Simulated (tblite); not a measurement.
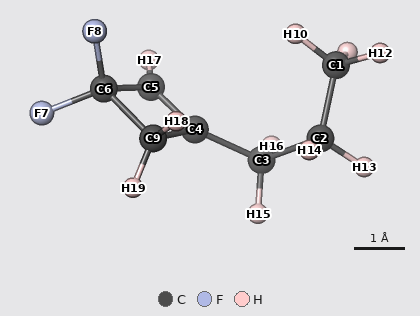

*The input geometry (ball-and-stick view, seen on its broad side; atoms are numbered from 1 in the order of the input).*

Bond lengths as drawn: C–C 1.36 to 1.56 Å, C–F 1.36 Å and C–H 1.08 to 1.11 Å.

C7H10F2: geometry relaxation

- system: C7H10F2, SMILES CCCC1=CC(F)(F)C1
- method: GFN2-xTB geometry optimisation, gas phase (tblite 0.8.0)

It belongs to a series of runs on one base structure; here: H on C replaced by nPr.

What the program printed
```
step      E/eV     max force
  0    -803.04379    1.496
  1    -803.11146    0.564
  2    -803.13943    0.413
  3    -803.15769    0.472
  4    -803.17056    0.250
  5    -803.18075    0.235
  6    -803.18870    0.182
  7    -803.19359    0.141
  8    -803.19555    0.081
  9    -803.19645    0.074
 10    -803.19718    0.074
 11    -803.19799    0.066
 12    -803.19878    0.062
 13    -803.19945    0.055
 14    -803.20002    0.051
 15    -803.20054    0.052
 16    -803.20099    0.053
 17    -803.20142    0.044
 18    -803.20194    0.059
 19    -803.20267    0.078
 20    -803.20356    0.076
 21    -803.20430    0.072
 22    -803.20475    0.046
 23    -803.20504    0.050
 24    -803.20532    0.047
 25    -803.20561    0.038
 26    -803.20584    0.036
 27    -803.20602    0.031
 28    -803.20617    0.033
 29    -803.20632    0.029
 30    -803.20646    0.028
 31    -803.20657    0.021
 32    -803.20668    0.027
 33    -803.20678    0.022
 34    -803.20686    0.020
 35    -803.20693    0.023
 36    -803.20700    0.026
 37    -803.20710    0.026
 38    -803.20724    0.030
 39    -803.20739    0.029
 40    -803.20753    0.024
 41    -803.20766    0.027
 42    -803.20777    0.025
 43    -803.20786    0.025
 44    -803.20794    0.022
 45    -803.20805    0.026
 46    -803.20818    0.030
 47    -803.20832    0.027
 48    -803.20844    0.022
 49    -803.20853    0.024
 50    -803.20862    0.025
 51    -803.20872    0.022
 52    -803.20880    0.020
 53    -803.20887    0.016
 54    -803.20893    0.019
 55    -803.20899    0.019
 56    -803.20904    0.017
 57    -803.20909    0.013
 58    -803.20912    0.013
 59    -803.20914    0.011
 60    -803.20915    0.011
 61    -803.20917    0.009
```

Trajectory as extended XYZ (Å, eV, eV/Å), 12 of the 62 frames kept, from step=0 to step=61
```
19
Properties=species:S:1:pos:R:3:forces:R:3 step=0 energy=-803.04379
C    -2.1267    1.0368   -0.0138   -0.6020   0.3640   0.0700
C    -1.7839   -0.2838   -0.6762    0.2150  -0.2460   0.2730
C    -0.8116   -1.1306    0.1771    1.1450   0.9520   0.1450
C     0.6020   -0.4864    0.2556   -0.6450  -0.3270   1.1570
C     1.3420    0.0004    1.2818   -0.3880  -0.0870  -0.4210
C     2.5207    0.3639    0.3910   -0.6410  -0.3100   0.0830
F     3.7005   -0.2698    0.6185   -0.0770   0.0210   0.0920
F     2.8428    1.6825    0.2709   -0.1360  -0.1870   0.0760
C     1.6855   -0.2244   -0.7664   -0.3600   0.1880  -0.7690
H    -1.2612    1.6827    0.0959    0.0910  -0.0700   0.0060
H    -2.5726    0.8826    0.9782    0.2020  -0.0210  -0.2760
H    -2.8738    1.5706   -0.6221    0.2850  -0.1450   0.1940
H    -2.7079   -0.8573   -0.8098    0.1480   0.0170  -0.0330
H    -1.3463   -0.1005   -1.6605   -0.0160  -0.0590   0.0600
H    -0.7247   -2.1114   -0.2776    0.1900  -0.1590  -0.1200
H    -1.2283   -1.2714    1.1942    0.3780   0.2530  -0.4520
H     1.1861    0.1259    2.3439    0.0630  -0.0240  -0.2830
H     1.4257    0.4987   -1.5485    0.0770  -0.0440   0.1490
H     2.1217   -1.0991   -1.2399    0.0720  -0.1190   0.0450
19
Properties=species:S:1:pos:R:3:forces:R:3 step=6 energy=-803.18870
C    -2.1306    1.0445   -0.0124   -0.0320   0.0670   0.0280
C    -1.7596   -0.2785   -0.6635   -0.0080  -0.0150  -0.0540
C    -0.7674   -1.1001    0.1694    0.0940   0.0560   0.0860
C     0.5872   -0.4958    0.2709   -0.1170   0.0840   0.1110
C     1.3179    0.0001    1.2788   -0.0910  -0.0660  -0.0420
C     2.4724    0.3395    0.3829   -0.0060   0.0300   0.0810
F     3.6548   -0.2804    0.6291    0.0380  -0.1470   0.0150
F     2.7991    1.6533    0.2800   -0.0620   0.1450  -0.0470
C     1.6437   -0.2358   -0.7860    0.1110   0.0960  -0.0320
H    -1.2544    1.6766    0.0985    0.0340   0.0370   0.0220
H    -2.5629    0.8786    0.9733    0.0330   0.0010  -0.0340
H    -2.8658    1.5721   -0.6210    0.0860  -0.0400   0.0450
H    -2.6663   -0.8681   -0.7971   -0.0460  -0.0900   0.0160
H    -1.3419   -0.1026   -1.6522    0.0880   0.0650  -0.1100
H    -0.6751   -2.0868   -0.2840    0.0680  -0.0960  -0.0880
H    -1.1732   -1.2301    1.1721    0.0170   0.0130   0.1120
H     1.1908    0.1269    2.3362   -0.0360  -0.0100  -0.0300
H     1.4123    0.5059   -1.5484   -0.0820  -0.0560  -0.0160
H     2.1092   -1.1099   -1.2340   -0.0900  -0.0730  -0.0650
19
Properties=species:S:1:pos:R:3:forces:R:3 step=11 energy=-803.19799
C    -2.1231    1.0446   -0.0120    0.0170  -0.0160  -0.0030
C    -1.7546   -0.2806   -0.6683    0.0060   0.0100   0.0040
C    -0.7615   -1.0991    0.1725   -0.0500   0.0000  -0.0250
C     0.5812   -0.4846    0.2726    0.0130  -0.0150  -0.0250
C     1.3132    0.0009    1.2802   -0.0060   0.0230   0.0030
C     2.4691    0.3412    0.3873   -0.0050  -0.0020  -0.0580
F     3.6461   -0.2945    0.6329   -0.0200   0.0480  -0.0070
F     2.7856    1.6601    0.2784    0.0360  -0.0330   0.0080
C     1.6402   -0.2325   -0.7859   -0.0010   0.0140  -0.0130
H    -1.2486    1.6803    0.1030    0.0240  -0.0210   0.0010
H    -2.5564    0.8771    0.9713    0.0160  -0.0150   0.0120
H    -2.8556    1.5722   -0.6183    0.0180   0.0080  -0.0110
H    -2.6610   -0.8788   -0.7957    0.0480   0.0310  -0.0240
H    -1.3314   -0.0952   -1.6582    0.0000  -0.0230   0.0370
H    -0.6569   -2.0853   -0.2895    0.0210   0.0020   0.0250
H    -1.1616   -1.2247    1.1805   -0.0130  -0.0300  -0.0070
H     1.1812    0.1247    2.3348   -0.0270   0.0100   0.0590
H     1.3974    0.5001   -1.5532   -0.0190  -0.0040   0.0080
H     2.0869   -1.1166   -1.2399   -0.0590   0.0140   0.0180
19
Properties=species:S:1:pos:R:3:forces:R:3 step=17 energy=-803.20142
C    -2.1122    1.0431   -0.0102    0.0290  -0.0270  -0.0130
C    -1.7475   -0.2808   -0.6691    0.0080  -0.0330  -0.0130
C    -0.7627   -1.1024    0.1747    0.0000  -0.0210   0.0050
C     0.5753   -0.4792    0.2765   -0.0020   0.0030   0.0200
C     1.3064    0.0097    1.2828    0.0280   0.0210   0.0000
C     2.4632    0.3459    0.3843   -0.0010   0.0040  -0.0100
F     3.6395   -0.2899    0.6294   -0.0270  -0.0330  -0.0070
F     2.7946    1.6604    0.2752   -0.0360   0.0070  -0.0140
C     1.6280   -0.2267   -0.7864   -0.0370  -0.0110   0.0210
H    -1.2328    1.6717    0.1065    0.0130  -0.0070   0.0100
H    -2.5446    0.8707    0.9730    0.0030   0.0140  -0.0100
H    -2.8396    1.5753   -0.6189    0.0100   0.0100   0.0190
H    -2.6518   -0.8755   -0.8083   -0.0280   0.0020  -0.0050
H    -1.3179   -0.0976   -1.6553    0.0270   0.0080   0.0020
H    -0.6433   -2.0879   -0.2849   -0.0190   0.0030  -0.0090
H    -1.1658   -1.2366    1.1805   -0.0170  -0.0020  -0.0090
H     1.1676    0.1275    2.3397    0.0240   0.0210  -0.0240
H     1.3794    0.5013   -1.5562    0.0010   0.0120   0.0270
H     2.0546   -1.1198   -1.2406    0.0240   0.0300   0.0090
19
Properties=species:S:1:pos:R:3:forces:R:3 step=22 energy=-803.20475
C    -2.0911    1.0358   -0.0098    0.0020   0.0140   0.0010
C    -1.7375   -0.2880   -0.6748   -0.0120   0.0130   0.0100
C    -0.7672   -1.1150    0.1798    0.0000   0.0110  -0.0020
C     0.5633   -0.4770    0.2894    0.0110  -0.0220   0.0010
C     1.2998    0.0246    1.2856   -0.0220  -0.0080   0.0170
C     2.4503    0.3531    0.3782   -0.0080  -0.0060   0.0160
F     3.6193   -0.2983    0.6171    0.0070   0.0060   0.0030
F     2.7917    1.6640    0.2606   -0.0110  -0.0060  -0.0010
C     1.6050   -0.2206   -0.7817    0.0230   0.0050  -0.0090
H    -1.2036    1.6518    0.1134    0.0020   0.0090   0.0070
H    -2.5290    0.8669    0.9719    0.0170  -0.0160  -0.0120
H    -2.8132    1.5821   -0.6123    0.0280   0.0060  -0.0120
H    -2.6497   -0.8677   -0.8270    0.0120  -0.0180  -0.0150
H    -1.2873   -0.1029   -1.6522   -0.0260  -0.0040   0.0090
H    -0.6358   -2.0962   -0.2851   -0.0180  -0.0040   0.0070
H    -1.1848   -1.2539    1.1786    0.0020  -0.0080  -0.0010
H     1.1705    0.1479    2.3414    0.0100   0.0250   0.0360
H     1.3558    0.5141   -1.5441   -0.0340  -0.0130  -0.0130
H     2.0337   -1.1114   -1.2364    0.0160   0.0120  -0.0410
19
Properties=species:S:1:pos:R:3:forces:R:3 step=28 energy=-803.20617
C    -2.0807    1.0357   -0.0097    0.0050  -0.0090  -0.0060
C    -1.7341   -0.2895   -0.6759    0.0040   0.0040  -0.0040
C    -0.7692   -1.1202    0.1821   -0.0110  -0.0010  -0.0070
C     0.5612   -0.4827    0.2960    0.0090  -0.0190  -0.0060
C     1.2953    0.0278    1.2902    0.0090  -0.0010  -0.0160
C     2.4435    0.3551    0.3791    0.0050  -0.0020  -0.0330
F     3.6126   -0.2984    0.6148    0.0000   0.0170   0.0100
F     2.7866    1.6650    0.2564   -0.0060   0.0000   0.0150
C     1.5975   -0.2201   -0.7800    0.0090   0.0000  -0.0050
H    -1.1896    1.6461    0.1185   -0.0040  -0.0110   0.0030
H    -2.5197    0.8619    0.9705   -0.0060   0.0170  -0.0130
H    -2.7951    1.5894   -0.6146    0.0110  -0.0020   0.0100
H    -2.6459   -0.8688   -0.8364    0.0090   0.0140   0.0210
H    -1.2819   -0.1052   -1.6520    0.0020  -0.0020  -0.0010
H    -0.6401   -2.1009   -0.2839   -0.0010  -0.0090   0.0000
H    -1.1917   -1.2620    1.1783    0.0010   0.0060   0.0060
H     1.1740    0.1634    2.3464   -0.0160  -0.0050  -0.0040
H     1.3351    0.5144   -1.5395   -0.0140  -0.0060   0.0250
H     2.0323   -1.1020   -1.2479   -0.0080   0.0080   0.0070
19
Properties=species:S:1:pos:R:3:forces:R:3 step=33 energy=-803.20678
C    -2.0742    1.0353   -0.0105    0.0070   0.0090   0.0040
C    -1.7303   -0.2897   -0.6766    0.0000  -0.0090   0.0070
C    -0.7697   -1.1243    0.1825    0.0110  -0.0090   0.0020
C     0.5628   -0.4911    0.2970   -0.0030   0.0100  -0.0020
C     1.2944    0.0270    1.2889   -0.0030  -0.0050   0.0070
C     2.4414    0.3566    0.3768   -0.0040   0.0040   0.0210
F     3.6119   -0.2927    0.6164    0.0030   0.0020  -0.0100
F     2.7818    1.6674    0.2582   -0.0130   0.0070  -0.0090
C     1.5954   -0.2214   -0.7803   -0.0070  -0.0020   0.0020
H    -1.1818    1.6414    0.1222    0.0190   0.0070   0.0050
H    -2.5185    0.8643    0.9672   -0.0070   0.0000   0.0080
H    -2.7839    1.5936   -0.6155    0.0000   0.0050  -0.0160
H    -2.6434   -0.8662   -0.8338   -0.0160  -0.0020   0.0000
H    -1.2793   -0.1068   -1.6535    0.0050  -0.0070   0.0070
H    -0.6439   -2.1060   -0.2828   -0.0060  -0.0050   0.0030
H    -1.1936   -1.2630    1.1789    0.0050   0.0030  -0.0080
H     1.1703    0.1683    2.3442   -0.0090  -0.0120  -0.0050
H     1.3193    0.5147   -1.5321    0.0080   0.0110  -0.0090
H     2.0317   -1.0981   -1.2545    0.0080  -0.0070  -0.0060
19
Properties=species:S:1:pos:R:3:forces:R:3 step=39 energy=-803.20739
C    -2.0642    1.0378   -0.0099   -0.0010  -0.0130  -0.0090
C    -1.7284   -0.2920   -0.6735    0.0000   0.0040  -0.0030
C    -0.7697   -1.1311    0.1830   -0.0120   0.0090   0.0130
C     0.5623   -0.4970    0.2961    0.0000  -0.0200  -0.0050
C     1.2916    0.0226    1.2888   -0.0170  -0.0030  -0.0070
C     2.4367    0.3593    0.3767   -0.0070   0.0010   0.0010
F     3.6116   -0.2826    0.6124    0.0020   0.0080   0.0010
F     2.7672    1.6727    0.2559   -0.0050   0.0010   0.0060
C     1.5928   -0.2214   -0.7811    0.0070   0.0100  -0.0080
H    -1.1669    1.6374    0.1292   -0.0190  -0.0170  -0.0020
H    -2.5192    0.8702    0.9643    0.0120   0.0130  -0.0170
H    -2.7655    1.5990   -0.6237    0.0240   0.0030   0.0130
H    -2.6465   -0.8620   -0.8293    0.0090   0.0050   0.0020
H    -1.2748   -0.1142   -1.6500   -0.0120   0.0020  -0.0090
H    -0.6499   -2.1150   -0.2798    0.0040   0.0170   0.0030
H    -1.1925   -1.2639    1.1797   -0.0040  -0.0160   0.0240
H     1.1596    0.1640    2.3430    0.0140  -0.0080   0.0020
H     1.3125    0.5185   -1.5279    0.0070   0.0020  -0.0160
H     2.0336   -1.0928   -1.2616   -0.0030   0.0010   0.0090
19
Properties=species:S:1:pos:R:3:forces:R:3 step=44 energy=-803.20794
C    -2.0540    1.0381   -0.0113    0.0000   0.0110   0.0010
C    -1.7266   -0.2946   -0.6711   -0.0110   0.0020   0.0000
C    -0.7722   -1.1366    0.1872   -0.0010   0.0000  -0.0120
C     0.5608   -0.5046    0.2943   -0.0030   0.0160   0.0030
C     1.2868    0.0175    1.2877    0.0170   0.0010   0.0010
C     2.4298    0.3628    0.3763    0.0030   0.0050  -0.0160
F     3.6104   -0.2700    0.6089   -0.0060   0.0050   0.0070
F     2.7504    1.6788    0.2562   -0.0040   0.0070   0.0150
C     1.5895   -0.2196   -0.7832   -0.0020  -0.0010   0.0000
H    -1.1536    1.6293    0.1357    0.0210  -0.0050  -0.0050
H    -2.5176    0.8784    0.9594   -0.0060  -0.0040   0.0000
H    -2.7423    1.6073   -0.6308   -0.0070   0.0090  -0.0030
H    -2.6484   -0.8580   -0.8251   -0.0040  -0.0110   0.0000
H    -1.2737   -0.1212   -1.6491   -0.0050  -0.0060   0.0050
H    -0.6552   -2.1198   -0.2761   -0.0020  -0.0110  -0.0020
H    -1.1918   -1.2693    1.1862    0.0000   0.0030  -0.0130
H     1.1540    0.1560    2.3420    0.0150  -0.0090   0.0070
H     1.3087    0.5220   -1.5288   -0.0070  -0.0130   0.0010
H     2.0352   -1.0872   -1.2660   -0.0020  -0.0020   0.0100
19
Properties=species:S:1:pos:R:3:forces:R:3 step=50 energy=-803.20862
C    -2.0424    1.0415   -0.0139    0.0030  -0.0110  -0.0010
C    -1.7296   -0.2973   -0.6687    0.0090  -0.0150  -0.0070
C    -0.7750   -1.1415    0.1875    0.0120  -0.0040   0.0060
C     0.5584   -0.5084    0.2927    0.0040  -0.0030   0.0040
C     1.2859    0.0103    1.2870   -0.0050  -0.0040   0.0120
C     2.4228    0.3700    0.3744   -0.0030   0.0000   0.0250
F     3.6093   -0.2510    0.6068    0.0100   0.0060  -0.0160
F     2.7276    1.6907    0.2641    0.0010  -0.0040  -0.0100
C     1.5855   -0.2166   -0.7851   -0.0070  -0.0010   0.0080
H    -1.1313    1.6150    0.1399   -0.0030   0.0020   0.0000
H    -2.5180    0.8894    0.9521    0.0020   0.0040   0.0110
H    -2.7157    1.6226   -0.6390    0.0010   0.0010  -0.0070
H    -2.6537   -0.8581   -0.8177   -0.0140   0.0060   0.0060
H    -1.2778   -0.1321   -1.6480   -0.0050   0.0020  -0.0180
H    -0.6615   -2.1269   -0.2730    0.0060   0.0150  -0.0090
H    -1.1911   -1.2736    1.1880   -0.0080   0.0100  -0.0050
H     1.1593    0.1389    2.3434    0.0030  -0.0040   0.0020
H     1.3011    0.5197   -1.5338   -0.0080   0.0040  -0.0050
H     2.0365   -1.0835   -1.2641    0.0010  -0.0060   0.0040
19
Properties=species:S:1:pos:R:3:forces:R:3 step=55 energy=-803.20899
C    -2.0356    1.0412   -0.0157    0.0030   0.0090  -0.0040
C    -1.7305   -0.3004   -0.6695   -0.0050   0.0160   0.0030
C    -0.7753   -1.1436    0.1872   -0.0110   0.0090  -0.0030
C     0.5576   -0.5103    0.2948   -0.0040  -0.0010   0.0060
C     1.2860    0.0055    1.2901    0.0060  -0.0030  -0.0030
C     2.4190    0.3738    0.3760    0.0040  -0.0020  -0.0130
F     3.6114   -0.2389    0.6006    0.0030  -0.0020  -0.0030
F     2.7155    1.6963    0.2659   -0.0080   0.0050   0.0000
C     1.5822   -0.2149   -0.7837    0.0030  -0.0010   0.0010
H    -1.1203    1.6072    0.1415    0.0000   0.0030  -0.0010
H    -2.5162    0.8958    0.9496    0.0090  -0.0050  -0.0160
H    -2.7002    1.6291   -0.6444    0.0000  -0.0100   0.0030
H    -2.6593   -0.8563   -0.8120    0.0130   0.0010   0.0020
H    -1.2828   -0.1385   -1.6520   -0.0110  -0.0040   0.0040
H    -0.6614   -2.1279   -0.2750    0.0080  -0.0010   0.0030
H    -1.1939   -1.2729    1.1867   -0.0050  -0.0110   0.0000
H     1.1633    0.1283    2.3476   -0.0030  -0.0020   0.0030
H     1.2946    0.5177   -1.5355    0.0020  -0.0010   0.0150
H     2.0363   -1.0820   -1.2598   -0.0020   0.0020   0.0030
19
Properties=species:S:1:pos:R:3:forces:R:3 step=61 energy=-803.20917
C    -2.0301    1.0430   -0.0178   -0.0010   0.0000  -0.0010
C    -1.7305   -0.3003   -0.6694    0.0000  -0.0030  -0.0020
C    -0.7765   -1.1442    0.1875    0.0020  -0.0040   0.0010
C     0.5567   -0.5118    0.2970    0.0020  -0.0010   0.0030
C     1.2870    0.0019    1.2919    0.0040   0.0000   0.0040
C     2.4172    0.3753    0.3760   -0.0010  -0.0030  -0.0060
F     3.6132   -0.2320    0.5957   -0.0010   0.0050   0.0020
F     2.7057    1.6999    0.2664   -0.0020  -0.0040   0.0040
C     1.5799   -0.2147   -0.7820   -0.0010   0.0000  -0.0040
H    -1.1129    1.6048    0.1418   -0.0010   0.0060  -0.0070
H    -2.5130    0.8980    0.9459    0.0010   0.0030   0.0040
H    -2.6918    1.6320   -0.6479   -0.0030   0.0030  -0.0010
H    -2.6603   -0.8548   -0.8078   -0.0040  -0.0010   0.0020
H    -1.2870   -0.1428   -1.6541    0.0070  -0.0010  -0.0010
H    -0.6601   -2.1279   -0.2750   -0.0010  -0.0040  -0.0040
H    -1.1972   -1.2762    1.1858    0.0000  -0.0020   0.0020
H     1.1646    0.1225    2.3495    0.0010   0.0010   0.0080
H     1.2900    0.5177   -1.5326    0.0000   0.0040  -0.0010
H     2.0352   -1.0809   -1.2583   -0.0030  -0.0020  -0.0030
```

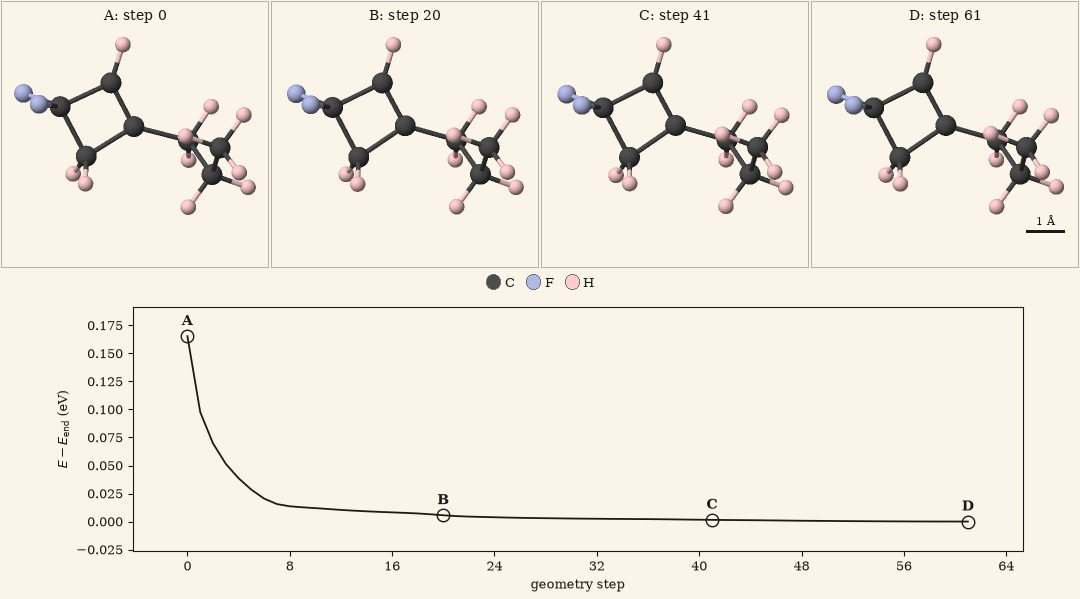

*Frames of the relaxation (ball-and-stick view, seen at a tilt) above the curves, on which the letters mark them (steps are counted from 0).*

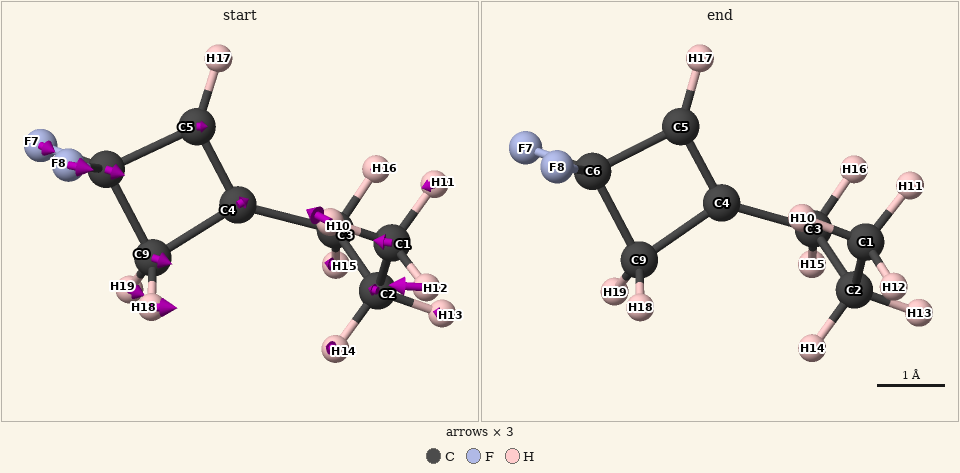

*Before (left) and after (right) the relaxation, at one scale (ball-and-stick view, seen at a tilt). The pink arrows give the displacements, magnified 3 times.*

After 61 geometry steps the energy has fallen by 0.165 eV. Largest force component: 1.2 eV/Å at the start, 0.008 eV/Å at the end. The largest move after the best rigid fit is that of H12, 0.19 Å. Largest moves by element: H 0.19 Å, F 0.14 Å, C 0.11 Å. Among the contacts that change: C3–C4 1.555 → 1.480 Å, C5–C6 1.522 → 1.502 Å, C4–C5 1.356 → 1.337 Å, C3–H16 1.108 → 1.091 Å. Among the angles that change: C3–C4–C9 133.5° → 129.7°, C4–C9–C6 87.0° → 84.7°, C3–C4–C5 133.1° → 135.4°. (Atoms are counted from 1 in the order of the input.)

The run was set up as follows.

Input
```
{"job": {"kind": "relax", "xc": "GFN2-xTB", "basis": "xTB"}, "charge": 0, "multiplicity": 1}
C     -2.126700     1.036800    -0.013800
C     -1.783900    -0.283800    -0.676200
C     -0.811600    -1.130600     0.177100
C      0.602000    -0.486400     0.255600
C      1.342000     0.000400     1.281800
C      2.520700     0.363900     0.391000
F      3.700500    -0.269800     0.618500
F      2.842800     1.682500     0.270900
C      1.685500    -0.224400    -0.766400
H     -1.261200     1.682700     0.095900
H     -2.572600     0.882600     0.978200
H     -2.873800     1.570600    -0.622100
H     -2.707900    -0.857300    -0.809800
H     -1.346300    -0.100500    -1.660500
H     -0.724700    -2.111400    -0.277600
H     -1.228300    -1.271400     1.194200
H      1.186100     0.125900     2.343900
H      1.425700     0.498700    -1.548500
H      2.121700    -1.099100    -1.239900
```

The first line tells a small driver script what to run in tblite; the rest is the geometry in Å.

Launched with:
```bash
OMP_NUM_THREADS=1 python <driver script> task.json out
```

Key numbers

```tsv
quantity	value
outcome	converged
total energy	−803.2092 eV
hardware	1 CPU thread, shared host
peak memory	0.18 GiB
```

Cost: the GFN2-xTB geometry optimisation behind this (19 atoms in its input) took 0.4 s (wall time) on one thread of Arm Neoverse V1. The machine was shared with other jobs, which can slow a run.
